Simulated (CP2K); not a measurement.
# GeSi2H5OF (SMILES [OH][GeH]1[SiH2][SiH]1F) at GFN2-xTB

What is the energy difference between two shapes of GeSi2H5OF at GFN2-xTB? 

The results are computed with CP2K 2026.2.

3 further runs of the same task are left out: 2 that didn't finish, 1 set aside as unsound or not needed.

### Step 1. The molecule

The species is GeSi2H5OF (10 atoms), meant as a singlet with charge 0. SMILES: `[OH][GeH]1[SiH2][SiH]1F`. Geometry: a rough force-field guess. This is one conformer, not always the lowest.

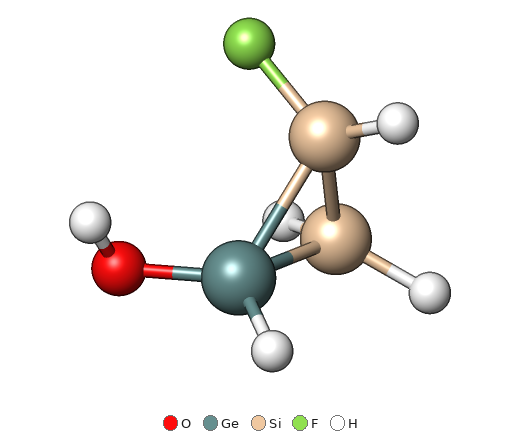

The structure, seen from a chosen angle (oxygen red, germanium teal, silicon light orange, fluorine green, hydrogen white).

### Step 2. Energy and gradient at GFN2-xTB

run.py reads:

```python
import numpy as np
from ase import Atoms
from ase.calculators.cp2k import CP2K

atoms = Atoms(['O', 'Ge', 'Si', 'Si', 'F', 'H', 'H', 'H', 'H', 'H'],
              positions=[(-1.500700, 0.435400, 1.686500),
                         (0.121800, 0.246800, 1.089500),
                         (0.278400, -1.466200, -0.480100),
                         (0.393600, 0.629900, -1.197700),
                         (-1.140000, 1.088200, -1.904700),
                         (-1.734200, 1.457000, 1.521400),
                         (1.351300, 0.620500, 2.004600),
                         (1.668300, -2.101100, -0.459200),
                         (-0.948300, -2.171300, -0.640200),
                         (1.592900, 1.209600, -1.617100)])
atoms.set_cell([19.4, 19.6, 19.9])
atoms.center()
cp2k_input = """
&FORCE_EVAL
  METHOD Quickstep
  &DFT
    &QS
      METHOD XTB
      EPS_DEFAULT 1.0E-10
      &XTB
        GFN_TYPE TBLITE
        &TBLITE
          METHOD GFN2
        &END TBLITE
        CHECK_ATOMIC_CHARGES F
      &END XTB
    &END QS
    &POISSON
      PERIODIC NONE
      POISSON_SOLVER ANALYTIC
    &END POISSON
    &SCF
      SCF_GUESS ATOMIC
      EPS_SCF 1.0E-07
      MAX_SCF 150
      ADDED_MOS 4
      &DIAGONALIZATION
        ALGORITHM STANDARD
      &END DIAGONALIZATION
      &MIXING
        METHOD DIRECT_P_MIXING
        ALPHA 0.4
      &END MIXING
      &SMEAR ON
        METHOD FERMI_DIRAC
        ELECTRONIC_TEMPERATURE [K] 300
      &END SMEAR
    &END SCF
    &PRINT
      &MOMENTS
        PERIODIC F
        REFERENCE COM
        MAX_MOMENT 1
      &END MOMENTS
      &MO ON
        ENERGIES T
        OCCUPATION_NUMBERS T
        NDIGITS 6
        &EACH
          QS_SCF 0
        &END EACH
        ADD_LAST NUMERIC
      &END MO
      &HIRSHFELD OFF
      &END HIRSHFELD
    &END PRINT
  &END DFT
  &SUBSYS
  &END SUBSYS
&END FORCE_EVAL
"""
calculator = CP2K(command="cp2k.psmp -s", label="mol", inp=cp2k_input, basis_set=None, basis_set_file=None, potential_file=None, pseudo_potential=None, xc=None, cutoff=None, max_scf=None, charge=None, uks=False,
            force_eval_method=None, print_level="LOW", poisson_solver=None, stress_tensor=False)
atoms.calc = calculator
print("E / eV:", round(atoms.get_potential_energy(), 6))
forces = atoms.get_forces()
print(np.array2string(forces, precision=5, suppress_small=True))
print("largest force / (eV/A): %.4f" % np.linalg.norm(forces, axis=1).max())
```

On the command line:

```sh
$ OMP_NUM_THREADS=1 python run.py
```

Output:

```text
E / eV: -454.892685
[[-0.90591  3.57541 -0.12508]
 [ 0.95073 -0.27785 -0.26857]
 [ 1.24787 -1.65497  0.6516 ]
 [-2.59358  1.52907 -0.39029]
 [ 1.74365 -0.34381  0.4715 ]
 [ 0.26943 -3.0834   0.66926]
 [-0.37727  0.13482  0.23781]
 [-0.90206  0.04718 -0.16286]
 [-0.43472 -0.63945 -0.24066]
 [ 1.00187  0.713   -0.84273]]
largest force / (eV/A): 3.6905
```

mol.out:

```text
CP2K| version string:                                       CP2K version 2026.2
 CP2K| Input file name                                                   mol.inp

 GLOBAL| Basis set file name                                           BASIS_SET
 GLOBAL| Potential file name                                           POTENTIAL
 GLOBAL| Coordinate file name                                      __STD_INPUT__
 GLOBAL| Method name                                                        CP2K
 GLOBAL| Project name                                                        mol
 GLOBAL| Run type                                                   ENERGY_FORCE
 GLOBAL| FFT library                                                       FFTW3
 GLOBAL| Diagonalization library                                       ScaLAPACK
 GLOBAL| Global print level                                                  LOW
 GLOBAL| Total number of message passing processes                             1
 GLOBAL| Number of threads for this process                                    1
 GLOBAL| CPU model name                                                  UNKNOWN

 GENERATE|  Preliminary Number of Bonds generated:                             0
 GENERATE|  Achieved consistency in connectivity generation.

 *** WARNING in qs_kind_types.F:2330 :: Information provided in the input ***
 *** file regarding BASIS for KIND <O> will be ignored!                   ***

 *** WARNING in qs_kind_types.F:2330 :: Information provided in the input ***
 *** file regarding BASIS for KIND <Ge> will be ignored!                  ***

 *** WARNING in qs_kind_types.F:2330 :: Information provided in the input ***
 *** file regarding BASIS for KIND <Si> will be ignored!                  ***

 *** WARNING in qs_kind_types.F:2330 :: Information provided in the input ***
 *** file regarding BASIS for KIND <F> will be ignored!                   ***

 *** WARNING in qs_kind_types.F:2330 :: Information provided in the input ***
[... 92 lines left out ...]
  *** SCF run converged in    30 steps ***
[... 2 lines left out ...]
  Repulsive potential energy:                                   0.07701226250366
[... 1 line left out ...]
  Self-consistent dispersion energy:                           -0.00717155207583
[... 2 lines left out ...]
  Electronic entropic energy:                                  -0.00000000000000
[... 2 lines left out ...]
  Total energy:                                               -16.71699930374918
[... 2 lines left out ...]
 TB_DIPOLE| Dipole type                                             non-periodic
[... 1 line left out ...]
 TB_DIPOLE| Moment [a.u.]           0.78105953      -0.05982617      -0.09558107
[... 1 line left out ...]
 TB_DIPOLE| Derivative [a.u.]       0.00000000       0.00000000       0.00000000
[... 13 lines left out ...]
 ENERGY| Total FORCE_EVAL ( QS ) energy [hartree]            -16.716999303749176

 -------------------------------------------------------------------------------
 -                                                                             -
 -                                T I M I N G                                  -
 -                                                                             -
 -------------------------------------------------------------------------------
 SUBROUTINE                       CALLS  ASD         SELF TIME        TOTAL TIME
                                MAXIMUM       AVERAGE  MAXIMUM  AVERAGE  MAXIMUM
 CP2K                                 1  1.0    0.035    0.035    0.103    0.103
 qs_forces                            1  2.0    0.000    0.000    0.059    0.059
 qs_energies                          1  3.0    0.000    0.000    0.055    0.055
 scf_env_do_scf                       1  4.0    0.000    0.000    0.051    0.051
 scf_env_do_scf_inner_loop           30  5.0    0.006    0.006    0.051    0.051
 qs_scf_new_mos                      30  6.0    0.000    0.000    0.034    0.034
 cp_dbcsr_plus_fm_fm_t               32  7.9    0.000    0.000    0.017    0.017
 calculate_dm_sparse                 31  7.0    0.000    0.000    0.017    0.017
 dbcsr_multiply_generic              32  8.9    0.001    0.001    0.013    0.013
 rebuild_ks_matrix                   31  6.9    0.000    0.000    0.009    0.009
 build_tblite_ks_matrix              31  7.9    0.009    0.009    0.009    0.009
 qs_ks_update_qs_env                 30  6.0    0.000    0.000    0.009    0.009
 eigensolver                         31  7.0    0.001    0.001    0.007    0.007
 copy_dbcsr_to_fm                    61  7.4    0.000    0.000    0.006    0.006
 make_m2s                            64  9.9    0.000    0.000    0.006    0.006
 -------------------------------------------------------------------------------

 -------------------------------------------------------------------------------
```

Run time: 0.74 s. Hardware: 1 thread of Arm Neoverse V2, shared host.

### Step 3. The distorted shape, same level

cp2k_ase.py reads:

```python
import numpy as np
from ase import Atoms
from ase.calculators.cp2k import CP2K

atoms = Atoms(['O', 'Ge', 'Si', 'Si', 'F', 'H', 'H', 'H', 'H', 'H'],
              positions=[(-1.524772, 0.451869, 1.633752),
                         (0.101894, 0.215409, 1.061711),
                         (0.269772, -1.502282, -0.487951),
                         (0.403417, 0.535855, -1.177840),
                         (-1.156322, 1.078013, -1.869689),
                         (-1.812827, 1.531315, 1.555691),
                         (1.366422, 0.616968, 2.064420),
                         (1.615474, -2.119645, -0.405219),
                         (-0.864650, -2.150524, -0.715953),
                         (1.524674, 1.227236, -1.571053)])
atoms.set_cell([19.4, 19.7, 19.9])
atoms.center()
inp = """
&FORCE_EVAL
  METHOD Quickstep
  &DFT
    &QS
      METHOD XTB
      EPS_DEFAULT 1.0E-10
      &XTB
        GFN_TYPE TBLITE
        &TBLITE
          METHOD GFN2
        &END TBLITE
        CHECK_ATOMIC_CHARGES F
      &END XTB
    &END QS
    ! isolated system
    &POISSON
      PERIODIC NONE
      POISSON_SOLVER ANALYTIC
    &END POISSON
    &SCF
      SCF_GUESS ATOMIC
      EPS_SCF 1.0E-07
      MAX_SCF 150
      ADDED_MOS 4
      &DIAGONALIZATION
        ALGORITHM STANDARD
      &END DIAGONALIZATION
      &MIXING
        METHOD DIRECT_P_MIXING
        ALPHA 0.4
      &END MIXING
      &SMEAR ON
        METHOD FERMI_DIRAC
        ELECTRONIC_TEMPERATURE [K] 300
      &END SMEAR
    &END SCF
    ! extra output
    &PRINT
      &MOMENTS
        PERIODIC F
        REFERENCE COM
        MAX_MOMENT 1
      &END MOMENTS
      &MO ON
        ENERGIES T
        OCCUPATION_NUMBERS T
        NDIGITS 6
        &EACH
          QS_SCF 0
        &END EACH
        ADD_LAST NUMERIC
      &END MO
      &HIRSHFELD OFF
      &END HIRSHFELD
    &END PRINT
  &END DFT
  &SUBSYS
  &END SUBSYS
&END FORCE_EVAL
"""
calc = CP2K(command="cp2k.psmp -s", label="job", inp=inp, basis_set=None, basis_set_file=None, potential_file=None, pseudo_potential=None, xc=None, cutoff=None, max_scf=None, charge=None, uks=False,
            force_eval_method=None, print_level="LOW", poisson_solver=None, stress_tensor=False)
atoms.calc = calc
e = atoms.get_potential_energy()
f = atoms.get_forces()
print(f"energy = {e:.6f} eV")
print("forces (eV/angstrom):")
for s, v in zip(atoms.get_chemical_symbols(), f):
    print(f"{s:2s} {v[0]:10.5f} {v[1]:10.5f} {v[2]:10.5f}")
```

On the command line:

```sh
$ OMP_NUM_THREADS=1 python cp2k_ase.py
```

Output:

```text
energy = -454.188263 eV
forces (eV/angstrom):
O    -1.25169    4.10891    0.11152
Ge    0.93579    0.20930    0.97011
Si    3.52135   -1.49228    1.81071
Si   -3.09166    3.21782   -1.49893
F     2.00145   -0.58607    0.55781
H     0.83948   -3.89848    0.33525
H    -0.72371   -0.09164   -0.15302
H    -0.37037   -0.18431   -0.23106
H    -3.39340   -2.35730   -0.85225
H     1.53276    1.07405   -1.05015
```

job.out:

```text
CP2K| version string:                                       CP2K version 2026.2
 CP2K| Input file name                                                   job.inp

 GLOBAL| Basis set file name                                           BASIS_SET
 GLOBAL| Potential file name                                           POTENTIAL
 GLOBAL| Coordinate file name                                      __STD_INPUT__
 GLOBAL| Method name                                                        CP2K
 GLOBAL| Project name                                                        job
 GLOBAL| Run type                                                   ENERGY_FORCE
 GLOBAL| FFT library                                                       FFTW3
 GLOBAL| Diagonalization library                                       ScaLAPACK
 GLOBAL| Global print level                                                  LOW
 GLOBAL| Total number of message passing processes                             1
 GLOBAL| Number of threads for this process                                    1
 GLOBAL| CPU model name                                                  UNKNOWN

 GENERATE|  Preliminary Number of Bonds generated:                             0
 GENERATE|  Achieved consistency in connectivity generation.

 *** WARNING in qs_kind_types.F:2330 :: Information provided in the input ***
 *** file regarding BASIS for KIND <O> will be ignored!                   ***

 *** WARNING in qs_kind_types.F:2330 :: Information provided in the input ***
 *** file regarding BASIS for KIND <Ge> will be ignored!                  ***

 *** WARNING in qs_kind_types.F:2330 :: Information provided in the input ***
 *** file regarding BASIS for KIND <Si> will be ignored!                  ***

 *** WARNING in qs_kind_types.F:2330 :: Information provided in the input ***
 *** file regarding BASIS for KIND <F> will be ignored!                   ***

 *** WARNING in qs_kind_types.F:2330 :: Information provided in the input ***
[... 93 lines left out ...]
  *** SCF run converged in    31 steps ***
[... 2 lines left out ...]
  Repulsive potential energy:                                   0.10391016705680
[... 1 line left out ...]
  Self-consistent dispersion energy:                           -0.00720229271146
[... 2 lines left out ...]
  Electronic entropic energy:                                  -0.00000000000000
[... 2 lines left out ...]
  Total energy:                                               -16.69111227908423
[... 2 lines left out ...]
 TB_DIPOLE| Dipole type                                             non-periodic
[... 1 line left out ...]
 TB_DIPOLE| Moment [a.u.]           0.75747814      -0.20954250      -0.07311708
[... 1 line left out ...]
 TB_DIPOLE| Derivative [a.u.]       0.00000000       0.00000000       0.00000000
[... 13 lines left out ...]
 ENERGY| Total FORCE_EVAL ( QS ) energy [hartree]            -16.691112279084226

 -------------------------------------------------------------------------------
 -                                                                             -
 -                                T I M I N G                                  -
 -                                                                             -
 -------------------------------------------------------------------------------
 SUBROUTINE                       CALLS  ASD         SELF TIME        TOTAL TIME
                                MAXIMUM       AVERAGE  MAXIMUM  AVERAGE  MAXIMUM
 CP2K                                 1  1.0    0.035    0.035    0.110    0.110
 qs_forces                            1  2.0    0.000    0.000    0.066    0.066
 qs_energies                          1  3.0    0.000    0.000    0.062    0.062
 scf_env_do_scf                       1  4.0    0.000    0.000    0.058    0.058
 scf_env_do_scf_inner_loop           31  5.0    0.007    0.007    0.058    0.058
 qs_scf_new_mos                      31  6.0    0.000    0.000    0.038    0.038
 cp_dbcsr_plus_fm_fm_t               33  7.9    0.000    0.000    0.019    0.019
 calculate_dm_sparse                 32  7.0    0.000    0.000    0.019    0.019
 dbcsr_multiply_generic              33  8.9    0.001    0.001    0.014    0.014
 rebuild_ks_matrix                   32  6.9    0.000    0.000    0.010    0.010
 build_tblite_ks_matrix              32  7.9    0.009    0.009    0.010    0.010
 qs_ks_update_qs_env                 31  6.0    0.000    0.000    0.009    0.009
 eigensolver                         32  7.0    0.001    0.001    0.008    0.008
 copy_dbcsr_to_fm                    63  7.4    0.000    0.000    0.007    0.007
 make_m2s                            66  9.9    0.000    0.000    0.007    0.007
 -------------------------------------------------------------------------------

 -------------------------------------------------------------------------------
```

It took 0.77 s on 1 thread of Arm Neoverse V2, shared host.

### Step 4. Summary of results

Level: GFN2-xTB.

| quantity | value |
| --- | --- |
| first shape: total energy | -16.71700 Eh |
| first shape: dipole moment (from atomic charges alone) | 2.01 D |
| first shape: HOMO energy | -9.03 eV |
| first shape: LUMO energy | -5.96 eV |
| first shape: HOMO–LUMO gap | 3.07 eV |
| distorted shape: total energy | -16.69111 Eh |
| distorted shape: dipole moment (from atomic charges alone) | 2.01 D |
| distorted shape: HOMO energy | -9.04 eV |
| distorted shape: LUMO energy | -6.19 eV |
| distorted shape: HOMO–LUMO gap | 2.85 eV |
| energy change with the atoms displaced | 0.704 eV |

**Reading.** With the atoms displaced the energy rises by 0.70 eV (68.0 kJ/mol). The first shape isn't relaxed at this level, so the change isn't measured from a minimum. The dipole (first shape) comes from point charges on the atoms alone, without atomic dipoles, so it is partial. The dipole (distorted shape) comes from point charges on the atoms alone, without atomic dipoles, so it is partial.
